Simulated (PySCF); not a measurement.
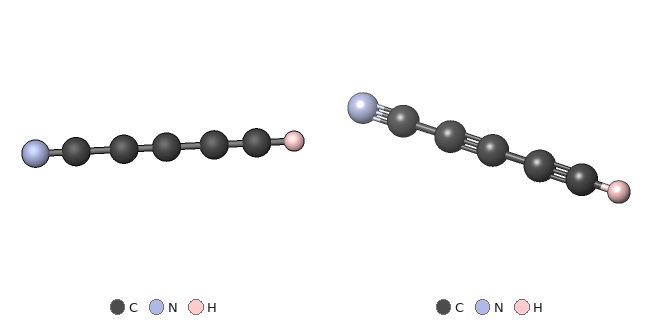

The same structure drawn twice, from different directions.

The computed structure is the end point of a PBE0-D3(BJ)/def2-SVP optimisation. No frequency run is at hand to confirm it as a minimum.

Describe the molecule.

It has 7 atoms: 5 carbon, 1 hydrogen and 1 nitrogen (C5HN). As SMILES it reads `C#CC#CC#N`. It has no ring. Among its groups: nitrile, alkyne. The point group is C∞v. All atoms lie on one line. Coordination: 5 C linear.

More results for the same structure follow; atom numbers are the same in all pictures, views and colours differ.

## Geometry

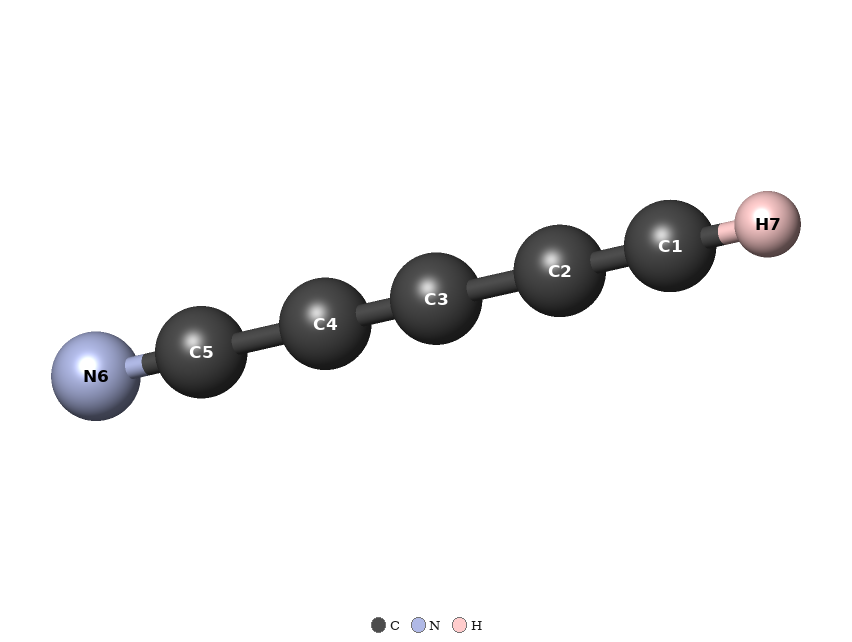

Atoms carry their numbers in the input. No frequency run is at hand to confirm it as a minimum.

What are the angles C2–C1–H7, C1–C2–C3, C2–C3–C4, C3–C4–C5, C4–C5–N6?

```json
{"angle": "C2–C1–H7", "degrees": "179.9"}
{"angle": "C1–C2–C3", "degrees": "179.9"}
{"angle": "C2–C3–C4", "degrees": "179.9"}
{"angle": "C3–C4–C5", "degrees": "179.9"}
{"angle": "C4–C5–N6", "degrees": "179.9"}
```

## Quadrupole coupling

No frequency run is at hand to confirm it as a minimum. Electric field gradients from the ground-state density, B3LYP/pcJ-1 (PySCF 2.14.0), non-relativistic apart from any core potentials.

Give the largest field-gradient component, the quadrupole coupling constant and the asymmetry for 14N at N6 (Q = 20.44 mb), 2H at H7 (Q = 2.86 mb).

| atom | V_zz (a.u.) | e²qQ/h (MHz) | η |
| --- | --- | --- | --- |
| N6 | −0.960 | −4.61 | 0.00 |
| H7 | 0.324 | 0.218 | 0.00 |

## Dipole moment

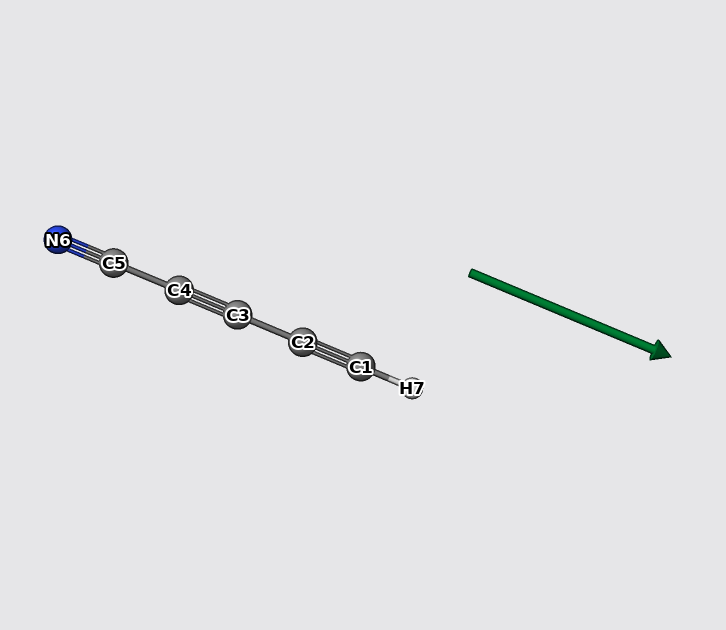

The arrow beside the molecule shows the direction of the dipole moment, from the negative to the positive end (its length means nothing). No frequency run is at hand to confirm it as a minimum. Method: B97-2/pcSseg-2, gas phase (PySCF 2.14.0).

**How large is the dipole moment?**

4.70 D; it points from the side of N6 to the side of H7 (the outermost atoms at the two ends).

## Levels of theory compared

No frequency run is at hand to confirm it as a minimum. Program: PySCF 2.14.0.

Compare HOMO energy (eV) at these levels: B3LYP/pcJ-1; B97-2/pcSseg-2; CAM-B3LYP/def2-SVPD; PBE0/pcSseg-1.

| level | HOMO energy (eV) |
| --- | --- |
| B3LYP/pcJ-1 | −8.09 |
| B97-2/pcSseg-2 | −8.05 |
| CAM-B3LYP/def2-SVPD | −9.50 |
| PBE0/pcSseg-1 | −8.33 |

## NMR shielding

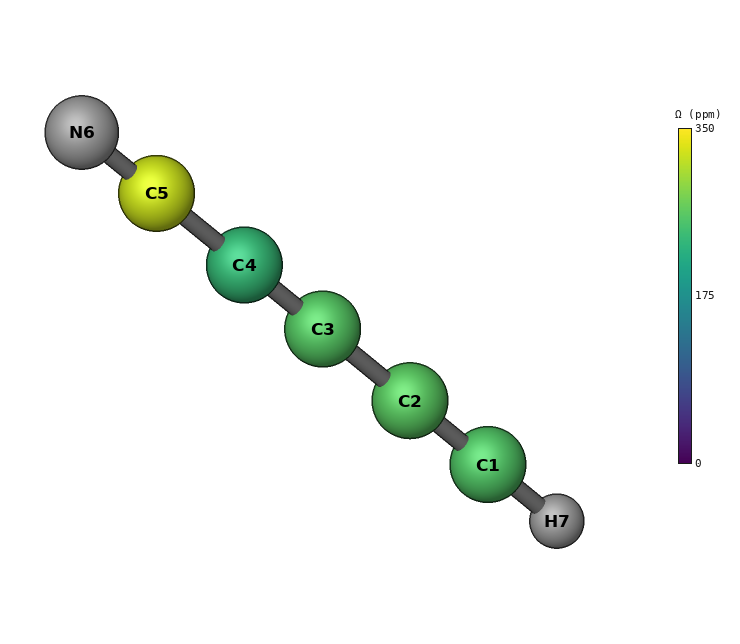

The C atoms are coloured by the span of their shielding tensor. No frequency run is at hand to confirm it as a minimum. Level of theory: GIAO PBE0/pcSseg-1 NMR shielding, non-relativistic, gas phase (PySCF 2.14.0). Principal shieldings σ11 ≤ σ22 ≤ σ33, span Ω = σ33 − σ11, skew κ = 3(σiso − σ22)/Ω.

**Which C atom has the most anisotropic shielding?**

C5, with a span of 322 ppm.

Give the shielding tensors of the C atoms.

| atom | σ11 | σ22 | σ33 | σiso | Ω | κ |
| --- | --- | --- | --- | --- | --- | --- |
| C1 | 24.2 | 24.2 | 280.0 | 109.5 | 255.7 | 1.00 |
| C2 | 25.1 | 25.1 | 287.5 | 112.5 | 262.4 | 1.00 |
| C3 | 28.7 | 28.7 | 287.8 | 115.0 | 259.1 | 1.00 |
| C4 | 52.8 | 52.8 | 288.0 | 131.2 | 235.2 | 1.00 |
| C5 | −35.2 | −35.2 | 287.3 | 72.3 | 322.5 | 1.00 |

Shieldings and span in ppm.

Wall time of the runs with 7 atoms in the input: PBE0/pcSseg-1 NMR shielding, 5.4 s; B3LYP/pcJ-1 indirect spin-spin coupling, 13 s; B97-2/pcSseg-2 NMR shielding, 15 s; PBE0-D3(BJ)/def2-SVP geometry optimisation, 16 s; TDDFT CAM-B3LYP/def2-SVPD, 25 s. They ran on one thread of Intel Xeon Platinum 8375C. This isn't a like-for-like benchmark. The hosts were shared with other jobs, which can slow a run.
